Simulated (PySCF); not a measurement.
## C₂H₁₀Cl₂O₂Si₃: NMR shielding calculation

System: C₂H₁₀Cl₂O₂Si₃, SMILES CO[Si@H]([Si@H](C)Cl)[Si@H](O)Cl.
Method: GIAO WP04/6-31G* NMR shielding, non-relativistic, gas phase (PySCF 2.14.0).

The geometry comes from this level: GFN2-xTB. Figures and captions count atoms from 1; the log counts them from 0 in places.

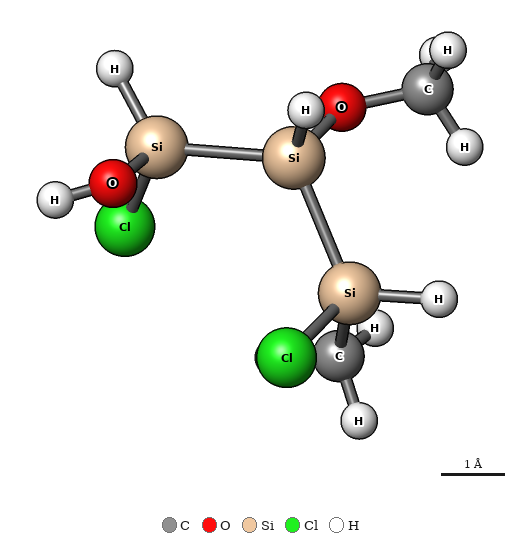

**Figure 1.** The input geometry (ball-and-stick view, seen at a tilt).

Input file:
```
{"job": {"xc": "WP04", "basis": "6-31G*", "kind": "nmr", "pop": false}, "charge": 0, "multiplicity": 1}
C      0.307550     2.746359     0.698545
O      0.913970     1.517734     0.446364
Si     0.556526     0.443191    -0.726921
Si    -1.680393    -0.236033    -0.574732
C     -2.024227    -1.043508     1.119974
Cl    -2.104721    -1.627853    -1.999803
Si     2.170459    -1.144228    -0.357826
O      1.912073    -2.016090    -1.705189
Cl     1.814040    -2.369967     1.239177
H     -0.757370     2.616923     0.904613
H      0.417837     3.410476    -0.161044
H      0.792623     3.195323     1.565279
H      0.771020     1.103206    -2.038572
H     -2.709587     0.810535    -0.753224
H     -1.899651    -0.329779     1.929521
H     -1.336048    -1.864964     1.305347
H     -3.033067    -1.443044     1.184678
H      3.607331    -0.871369    -0.227578
H      2.271831    -2.887662    -1.856071
```

The first line tells a small driver script what to run in PySCF; the rest is the geometry in Å.

Machine: 1 CPU thread, shared host.

Run as:
```bash
OMP_NUM_THREADS=1 python <driver script> task.json out
```

What the program printed:
```
coarse grid: 18664 points
cycle   1  E = -2044.4797925115  dE =  9.915e-01  |g| = 1.424e+00  |ddm| = 4.179e+00
cycle   2  E = -2043.3856678874  dE =  1.094e+00  |g| = 2.657e+00  |ddm| = 4.308e+00
cycle   3  E = -2044.8822789600  dE = -1.497e+00  |g| = 2.947e-01  |ddm| = 3.468e+00
cycle   4  E = -2044.8994354959  dE = -1.716e-02  |g| = 1.379e-01  |ddm| = 4.780e-01
cycle   5  E = -2044.9035917365  dE = -4.156e-03  |g| = 4.444e-02  |ddm| = 1.696e-01
cycle   6  E = -2044.9039931289  dE = -4.014e-04  |g| = 1.160e-02  |ddm| = 5.159e-02
cycle   7  E = -2044.9040239476  dE = -3.082e-05  |g| = 2.819e-03  |ddm| = 1.496e-02
cycle   8  E = -2044.9040259668  dE = -2.019e-06  |g| = 5.421e-04  |ddm| = 3.630e-03
final grid: 157824 points
cycle   9  E = -2044.7437780743  dE = -2.557e-05  |g| = 8.853e-03  |ddm| = 2.649e-02
cycle  10  E = -2044.7437627737  dE =  1.530e-05  |g| = 1.208e-02  |ddm| = 1.824e-02
cycle  11  E = -2044.7437978795  dE = -3.511e-05  |g| = 1.242e-03  |ddm| = 1.058e-02
cycle  12  E = -2044.7437982047  dE = -3.252e-07  |g| = 2.351e-04  |ddm| = 1.489e-03
cycle  13  E = -2044.7437982157  dE = -1.099e-08  |g| = 7.700e-05  |ddm| = 3.246e-04
cycle  14  E = -2044.7437982173  dE = -1.597e-09  |g| = 2.081e-05  |ddm| = 1.043e-04
cycle  15  E = -2044.7437982174  dE = -1.073e-10  |g| = 4.444e-06  |ddm| = 2.536e-05
```

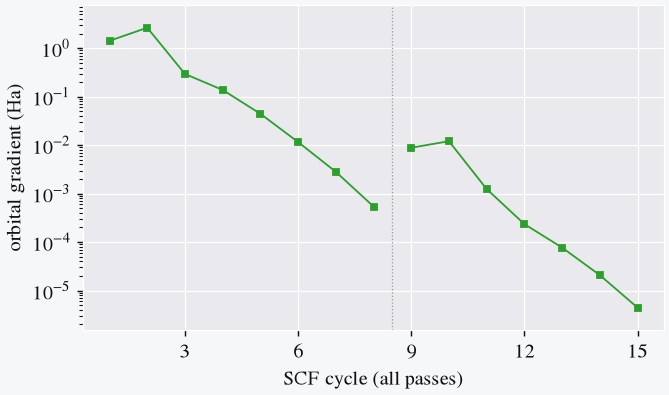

**Figure 2.** Convergence of the self-consistent field: orbital gradient against the SCF cycle. The dotted line marks the change from a coarse to the final integration grid. The first 8 cycles use a coarse grid, the final grid takes over at cycle 9, and the field converges after 15 cycles in all.

```
converged SCF energy = -2044.7437982174

GIAO shielding tensors (ppm)
atom      isotropic    diamagn.    paramagn.     s11        s22        s33       span
  0 C      133.915     245.059    -111.144    108.668    111.692    181.385     72.717
  1 O      336.058     396.602     -60.544    308.404    339.790    359.982     51.578
  2 Si     412.868     883.022    -470.153    366.062    384.507    488.036    121.974
  3 Si     401.153     881.185    -480.031    354.456    412.653    436.351     81.895
  4 C      181.645     252.878     -71.233    172.723    182.716    189.494     16.771
  5 Cl    1019.260    1151.047    -131.787    978.589   1029.295   1049.896     71.307
  6 Si     400.542     878.947    -478.405    381.407    389.478    430.741     49.334
  7 O      279.413     392.783    -113.370    241.803    282.835    313.602     71.798
  8 Cl     908.065    1152.741    -244.676    765.731    952.077   1006.387    240.656
  9 H       29.596      31.184      -1.588     25.029     28.840     34.919      9.890
 10 H       29.401      28.795       0.606     25.797     26.978     35.427      9.630
 11 H       29.180      28.913       0.267     25.170     26.946     35.424     10.254
 12 H       27.711      31.162      -3.452     24.927     26.678     31.526      6.599
 13 H       27.570      30.724      -3.153     24.014     26.183     32.514      8.501
 14 H       32.397      32.757      -0.360     28.535     30.431     38.227      9.692
 15 H       31.642      32.886      -1.244     27.058     30.642     37.226     10.169
 16 H       31.985      29.305       2.680     27.759     29.603     38.595     10.836
 17 H       27.105      28.669      -1.565     23.472     24.775     33.067      9.595
 18 H       30.974      27.409       3.565     24.004     26.125     42.792     18.788
```

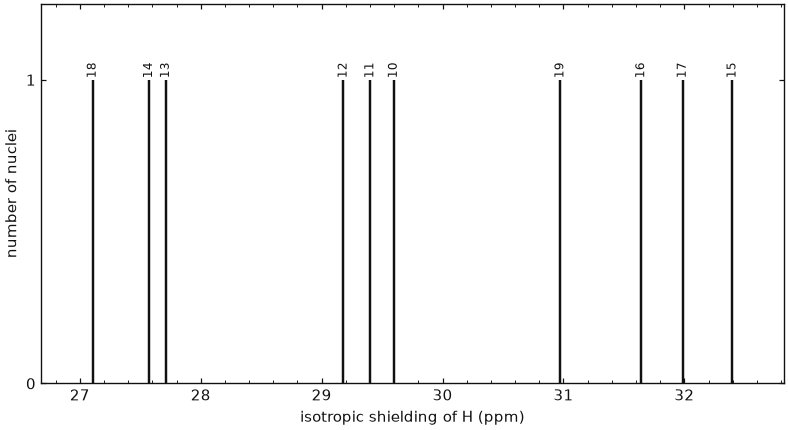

**Figure 3.** Isotropic shieldings of the hydrogen nuclei in this fixed geometry, labelled by atom number; shielding grows to the right, so chemical shift grows to the left. The least shielded is H18 (27.1 ppm), the most shielded H15 (32.4 ppm).

Results in brief:

```csv
quantity,value
outcome,converged
total energy,−2044.743798 hartree
HOMO,−8.64 eV
LUMO,−2.76 eV
dipole moment,2.16 D
"isotropic shielding, C",133.9 to 181.6 ppm
"isotropic shielding, O",279.4 to 336.1 ppm
"isotropic shielding, Si",400.5 to 412.9 ppm
"isotropic shielding, Cl",908.1 to 1019.3 ppm
"isotropic shielding, H",27.1 to 32.4 ppm
wall time,53 s
peak memory,1.2 GiB
```

Hardware used: one thread of Arm Neoverse N1. The machine was shared with other jobs.
